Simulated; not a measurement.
TiO₂: band-structure calculation

TiO₂ (slab, 3 atoms in the cell), computed with DFT PBE+D3(BJ), scalar-relativistic, plane waves, PAW, no spin polarisation.

It belongs to a series of runs on one base structure; here: field of +0.10 V/A along the normal, atoms held.

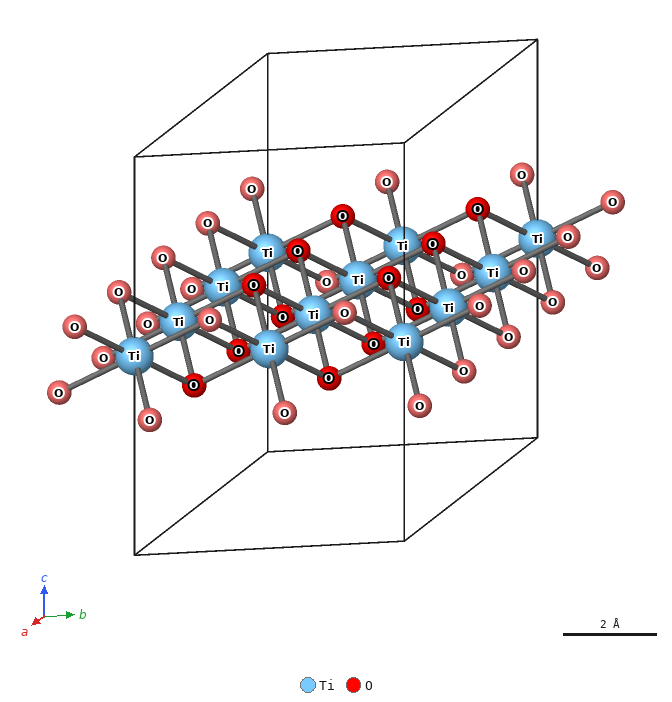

The structure as given in the input (ball-and-stick view of the 3 × 2 repeat of the cell, with the vacuum cut short, seen slightly off an axis; neighbours outside the cell are drawn fainter). An atom can appear more than once, as a periodic image.

The input
```yaml
crystal:
  lattice:
    - [2.9768744164, 0.0, 0.0]
    - [-1.4884372082, 2.5780488685, 0.0]
    - [0.0, 0.0, 32.0]
  atoms:
    - { symbol: Ti, position: [0.0, 0.0, 0.5] }
    - { symbol: O, position: [0.3333333333, 0.6666666667, 0.5302843678] }
    - { symbol: O, position: [0.6666666667, 0.3333333333, 0.4697156322] }
  periodic: [true, true, false]
basis:
  ecutwfc: 420
kpoints:
  mp_grid: { grid: [12, 12, 1] }
  band_path:
    path:
      - [0, 0, 0]
      - [0.5, 0, 0]
      - [0.3333333333333, 0.3333333333333, 0]
      - [0, 0, 0]
    npoints: 8
hamiltonian:
  xc: pbe
  dispersion: d3bj
scf:
  occupations: { method: gaussian, width: 0.02 }
output:
  forces: true
  stress: true
  eigenvalues: true
  write_density: true
  write_potential: true
  elf: true
  volumetric_format: npy
efield:
  axis: 3
  amplitude: 0.1
```

Launch command:
```bash
dft run input.yaml --threads 2 --pin off --max-ram 5120MiB --backend cpu --events-out ev --progress --plain --runs-dir out
```

Log
```
Engine: dft, aarch64-unknown-linux-gnu
Pseudopotentials: kind: paw
Pseudopotential: Ti, paw, valence charge 12, recommended cutoff 420 eV (normal), Ti.paw
Pseudopotential: O, paw, valence charge 6, recommended cutoff 420 eV (normal), O.paw
Functional definition: PBE
  parameter kappa = 0.804
  parameter beta = 0.06672455060314922
  exchange = pbe_x(kappa = kappa, mu = beta*pi^2/3)
  correlation = pbe_c(beta = beta)
Crystal: 3 atoms, lattice volume = 245.585 Å³
Basis set: ecut = 420 eV, 4691 PW (Γ), exchange–correlation on 40×40×432 points (8 copies of the dense FFT grid, shifted against one another)
Bands: 16, of which v1, the nominal top of the filled ones, is band 12 counted from 1 (11 counted from 0)
Symmetry: 6 space group operations
k-points: 19 of 144 (time reversal used)
Non-local potential: Ti, projectors of the file, l = 0: 3, l = 1: 2, l = 2: 3, l = 3: 1
Non-local potential: O, projectors of the file, l = 0: 2, l = 1: 2, l = 2: 1
PAW form: soft (Blöchl's): semilocal exchange-correlation on the pseudo side does not see the compensation charge
PAW one-centre angular grid: Ti, 590 points (default); XC on 64 Gauss nodes
PAW one-centre angular grid: O, 110 points (default); XC on 64 Gauss nodes
Initial density: superposition of atomic densities (neutral atoms: chi_scale 0, normalization atom, screened)
Initial wavefunctions: pseudopotential atomic-orbital guess
Functional: x = pbe(κ = 0.804, μ = 0.2195149727645171), c = pbe(β = 0.06672455060314922)
SCF iter   1: F=—  HF=-3643.232168 eV  |F-HF|=—  |Δ(HF+E_count)|=         —  Δρ=8.31e-2  dr2=1.81e1  ethr=3.10e-3  p=0.017 e·Å  V_vac-E_F(+/−)=10.15/8.86 eV  ⟨swp⟩=12.4  Hψ=2518  notcnv=0
efield: sawtooth ramp at fractional position 0.7812 (placed from the atoms, in the widest stretch of the axis that holds none; the zero of the levels goes with the place), width 0.4375; the density the first Hamiltonian is built on has a dipole p = 0.017 e·Å; `efield.dipole_correction` is off, so that where the cell repeats along the axis the dipole's images put a field D = 1.24e-2 V/Å through it; the planar-averaged density in the ramp window peaks in size at 2.3e-6 e/Å³
preconditioner: auto → Resta (q_TF=auto, 1.852 Å⁻¹)  ε∞=1.5  [insulator: Δε(μ)=6.497 eV  Ē_g=13.303 eV  σ=0.020 eV  W_gap=1.00  n_scr=18 (ndim 8)  ℏωp=9.5 eV  f_vac=0.819  D(μ)=0.00/eV (n_scr^D=0)  ε∞_Penn≈1.5  vacuum switching on, ρ_ref=1.3e-2 e/Å³]
SCF iter   2: F=—  HF=-3643.271212 eV  |F-HF|=—  |Δ(HF+E_count)|=   3.90e-2  Δρ=1.39e-1  dr2=5.32e1  ethr=3.10e-3  p=0.012 e·Å  V_vac-E_F(+/−)=9.22/7.81 eV  ⟨swp⟩=5.9  Hψ=1301  notcnv=0  recentre
preconditioner: auto → LDOS  [insulator: Δε(μ)=0.072 eV  Ē_g=7.952 eV  σ=0.020 eV  W_gap=0.72  n_scr=18 (ndim 8)  ℏωp=9.5 eV  f_vac=0.831  D(μ)=5.02/eV (n_scr^D=18)  ε∞_Penn≈2.4  β→1.0]
SCF iter   3: F=—  HF=-3639.633561 eV  |F-HF|=—  |Δ(HF+E_count)|=    3.64e0  Δρ=3.80e-2  dr2=4.14e0  ethr=3.10e-3  p=0.015 e·Å  V_vac-E_F(+/−)=8.74/7.40 eV  ⟨swp⟩=5.6  Hψ=1176  notcnv=0  defer=2
SCF iter   4: F=—  HF=-3638.726561 eV  |F-HF|=—  |Δ(HF+E_count)|=   9.07e-1  Δρ=4.41e-3  dr2=5.17e-2  ethr=3.10e-3  p=0.014 e·Å  V_vac-E_F(+/−)=7.73/6.38 eV  ⟨swp⟩=3.2  Hψ=855  notcnv=0  defer=1
SCF iter   5: F=—  HF=-3638.725757 eV  |F-HF|=—  |Δ(HF+E_count)|=   8.04e-4  Δρ=2.44e-3  dr2=2.99e-2  ethr=2.16e-4  p=0.004 e·Å  V_vac-E_F(+/−)=7.82/6.23 eV  ⟨swp⟩=3.4  Hψ=764  notcnv=0  defer=1
SCF iter   6: F=—  HF=-3638.730639 eV  |F-HF|=—  |Δ(HF+E_count)|=   4.88e-3  Δρ=3.51e-3  dr2=6.70e-2  ethr=1.25e-4  p=0.026 e·Å  V_vac-E_F(+/−)=7.52/6.45 eV  ⟨swp⟩=3.8  Hψ=686  notcnv=0  defer=1
SCF iter   7: F=—  HF=-3638.722758 eV  |F-HF|=—  |Δ(HF+E_count)|=   7.88e-3  Δρ=1.21e-3  dr2=5.94e-3  ethr=1.25e-4  p=0.016 e·Å  V_vac-E_F(+/−)=7.63/6.31 eV  ⟨swp⟩=2.5  Hψ=489  notcnv=0
SCF iter   8: F=—  HF=-3638.722183 eV  |F-HF|=—  |Δ(HF+E_count)|=   5.75e-4  Δρ=2.36e-4  dr2=1.22e-4  ethr=2.48e-5  p=0.014 e·Å  V_vac-E_F(+/−)=7.63/6.26 eV  ⟨swp⟩=3.3  Hψ=594  notcnv=0
SCF iter   9: F=—  HF=-3638.722180 eV  |F-HF|=—  |Δ(HF+E_count)|=   3.29e-6  Δρ=8.79e-5  dr2=1.67e-5  ethr=5.07e-7  p=0.013 e·Å  V_vac-E_F(+/−)=7.64/6.24 eV  ⟨swp⟩=3.5  Hψ=677  notcnv=0
SCF iter  10: F=—  HF=-3638.722295 eV  |F-HF|=—  |Δ(HF+E_count)|=   1.15e-4  Δρ=2.47e-5  dr2=9.37e-7  ethr=6.95e-8  p=0.013 e·Å  V_vac-E_F(+/−)=7.64/6.25 eV  ⟨swp⟩=3.1  Hψ=521  notcnv=0
SCF iter  11: F=-3638.722295 eV  HF=-3638.722295 eV  |F-HF|=2.78e-8  |Δ(HF+E_count)|=   4.99e-7  Δρ=5.42e-6  dr2=7.65e-8  ethr=4.17e-10  p=0.013 e·Å  V_vac-E_F(+/−)=7.64/6.24 eV  ⟨swp⟩=16.4  Hψ=3923  notcnv=0
SCF 1 converged in 11 iterations: F = -3638.722295 eV  dr2 = 7.65e-8
  greatest PAW one-centre occupation: 0.999 electrons in one spin orbital (limit 2), on the Ti atom at site 0 (counted from 0), in its partial waves of l = 0
```

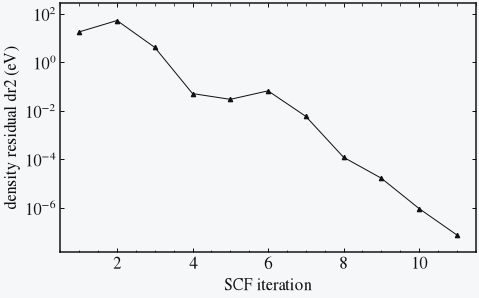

Convergence of the self-consistent field: density residual dr2 against the SCF iteration. The residual falls unevenly and jumps up by a factor of two or more 2 times on the way down.

```
NSCF: frozen V_eff on 25 k-points
efield: sawtooth ramp at fractional position 0.7812 (kept from the solve that this one continues, or follows in the run), width 0.4375; the density the first Hamiltonian is built on has a dipole p = 0.013 e·Å; `efield.dipole_correction` is off, so that where the cell repeats along the axis the dipole's images put a field D = 9.41e-3 V/Å through it; the planar-averaged density in the ramp window peaks in size at 1.6e-6 e/Å³
WARN: The output density's exchange-correlation potential varies sharply where the density is thin. Do not read a vacuum level from v_tot or v_xc, or from such a field of the output density. On a cell that repeats whose density bears no net charge and no dipole along the vacuum's axis use v_es (v_loc + v_h of the components); under efield.dipole_correction with no amplitude use v_es + v_field, which holds any external_charges[].barrier, or the levels of the report's work_function block, which leave it out; under a non-zero efield.amplitude the vacuum is tilted and has no level; on a cell that repeats and bears such a dipole with no correction it is tilted too, and efield.dipole_correction with no amplitude gives each side of its ramp a level where efield: is served; in a cell that repeats whose density bears a net charge (total_charge, or a fill off its count) it is curved and has none; of a slab under crystal.periodic whose density bears no net charge use v_es, which has a level on each side, short of where the two are joined; of another it falls or rises all the way out and has none; of a slab beside external_charges read slab_vacuum_level instead, which it has where they leave it neutral. The grid or the basis barely resolves most such structure, and the values can differ between equally converged runs; as a rule a tighter scf.convergence.dr2_threshold does not remove it. Where the density itself ripples (under the LDA too) a higher basis.ecutwfc lessens it. The files hold the spikes' plane waves up to the density's cutoff. Files: v_tot_of_output_density and the like, and their columns of v_z.tsv (output.write_potential); v_xc_of_output_density and the like, and their columns of v_comp_z.tsv (output.write_potential_components). Measured: with its Gaussian average of σ = 0.25 Å subtracted twice, the exchange-correlation potential is over 0.1 eV at 38 of the grid points where the equally averaged density (valence and model cores) is under 1e-3 e/Å³, and 0.296 eV at the most among them, at an averaged density of 9.6e-7 e/Å³. The input density's (outcome.potential() and, of a run that writes arrays, v_tot and v_xc) is over 0.1 eV, so measured, at 49 points of its own thin density, 0.134 eV at the most. See output.write_potential in the manual, Limitations
SCF converged after 11 iterations
Free energy (F): -3638.722295 eV
Harris-Foulkes:  -3638.722295 eV  (|F-HF|=2.78e-8)
Internal energy: -3638.722295 eV  (E = F + TS)
E sigma→0 (E₀):  -3638.722295 eV
Fermi energy:    -6.957143 eV
Dipole field:    D = 0.009484 V/Å  (p = 0.012872 e·Å, saw-weighted)
Work function:   not extracted (applied field tilts the vacuum); planar V_es + V_field profile in the machine report
Levels:          The Fermi level and band energies are counted from a zero that moves with the ramp; work functions are not
--- Per-component energies (eV) ---
  E_band       = -598.479260
  E_kinetic    = 622.614883
  E_local      = -49376.565674  (includes V_loc(G=0)·N_el)
  E_nonlocal   = 98.360456
  E_hartree    = 24303.298674
  E_xc         = -246.206042
  E_vxc        = -311.760796  (∫ρ·V_xc dr)
  E_paw        = -1360.785218  (= ΣΔE_a)
  E_vpaw       = -237.720974  (= ΣTr[D̂ρ^β])
  E_aug_tail   = 0.005129  (compensation charges beyond the density's cutoff)
  E_efield     = -0.001287  (sawtooth field / dipole correction)
  E_vefield    = -0.001287  (∫n·V_field dr)
  E_ewald      = 22320.961735
  E_disp       = -0.404952  (pairwise vdW)
  E_smearing   = -0.000000  (= −TS)
  E_closure    = -0.000000  (closes the sum)
  Σ components = -3638.722295   (vs F -3638.722295, Δ=0.00e0)
--- Forces (eV/Å), atoms counted from 1 ---
  atom   1  Ti     0.00000000    -0.00000000     0.06977855
  atom   2  O      0.00000000    -0.00000000    -0.03582360
  atom   3  O      0.00000000     0.00000000    -0.03406855
  max |Σ_I F_I| component: 1.14e-4 eV/Å
--- 2D stress c σ (N/m, compression-positive) ---
       -0.005723       0.000000       0.000000
        0.000000      -0.005723       0.000000
        0.000000       0.000000       0.000000
  P = ½ c Tr σ = -0.0057 N/m
--- Band table (eV; the first three rows and the last of 19) ---
  k-point 0: bands = ["-64.5871", "-40.8599", "-40.5754", "-40.5754", "-25.7427", "-23.9656", "-11.9867", "-11.9278", "-11.9278", "-8.9708", "-8.4862", "-8.4862", "-5.5754", "-5.5754", "-3.8632", "-1.3793"]
  k-point 1: bands = ["-64.5821", "-40.8510", "-40.6178", "-40.5833", "-25.6502", "-24.0129", "-11.9796", "-11.8861", "-11.8557", "-8.9033", "-8.7605", "-8.6421", "-5.4771", "-5.4066", "-3.8895", "-1.6302"]
  k-point 2: bands = ["-64.5684", "-40.8272", "-40.7313", "-40.6048", "-25.3993", "-24.1369", "-12.0591", "-11.6615", "-11.6135", "-9.6529", "-8.9817", "-8.5069", "-5.3118", "-5.0430", "-3.9784", "-2.0751"]
  k-point 18: bands = ["-64.5024", "-40.9836", "-40.9835", "-40.7070", "-24.4273", "-24.4078", "-11.8132", "-11.7961", "-11.0806", "-9.7784", "-9.7554", "-9.3921", "-5.3475", "-4.2893", "-4.2870", "-1.9534"]
```

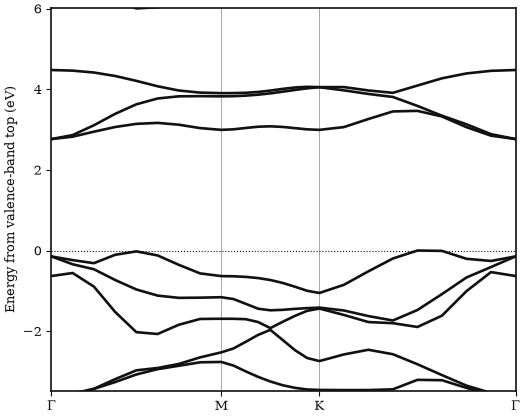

Band structure along Γ–M–K–Γ, with energies from the valence-band top. There is a gap of 2.76 eV on this path, indirect, from between K and Γ to Γ.

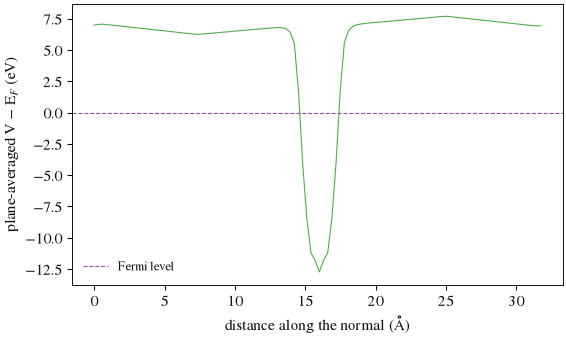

Plane average of the electrostatic potential energy of an electron across the cell, from the Fermi level.

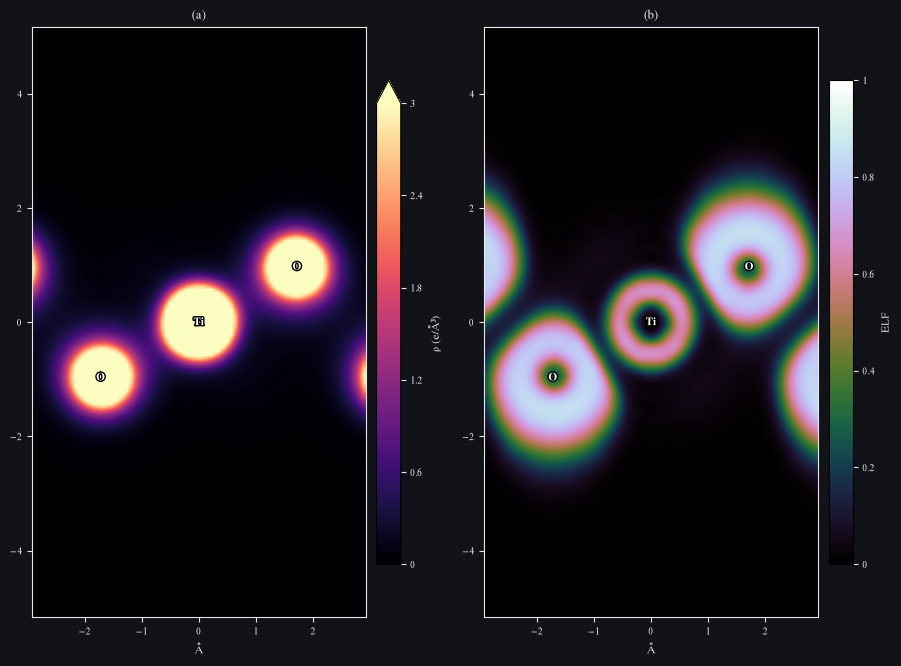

(a) valence pseudo-density; (b) ELF on the (110) plane of the calculation cell, a cut from vacuum to vacuum. Ti–O (1.97 Å): the density is about 0.69 e/Å³ at the midpoint; the ELF is about 0.20 at the midpoint. The density dies away to nearly zero in the vacuum. The strong features right at Ti lie inside the PAW spheres (semicore, d or f shells) and say nothing about bonding. Core electrons are frozen (PAW), so the fields are smoothed inside the atomic spheres.

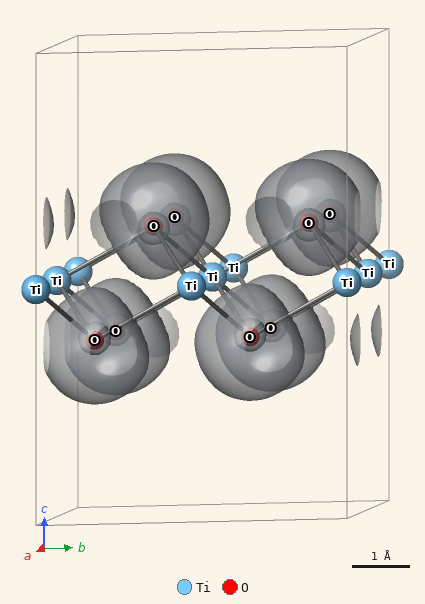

Isosurface of the ELF at 0.6 (grey), seen at an oblique angle. Core shells and regions of very low density are left out. Sticks mark near contacts. Profiles from the grid: Ti–O (1.97 Å): the ELF is about 0.20 at the midpoint.

Summary

```tsv
quantity	value
outcome	converged
electrons treated	24
free energy	−3638.7223 eV
Fermi energy	−6.957 eV
gap on the k-point mesh	2.76 eV
gap on the band path	2.76 eV
largest force (length of the vector)	0.070 eV/Å
hardware	2 threads of Arm Neoverse V2, 24 GiB of memory available, shared host
wall time	7.9 s (CPU time 15 s)
peak memory	0.42 GiB
```

Notes

The program warns: the exchange-correlation potential is rough where the density is thin.
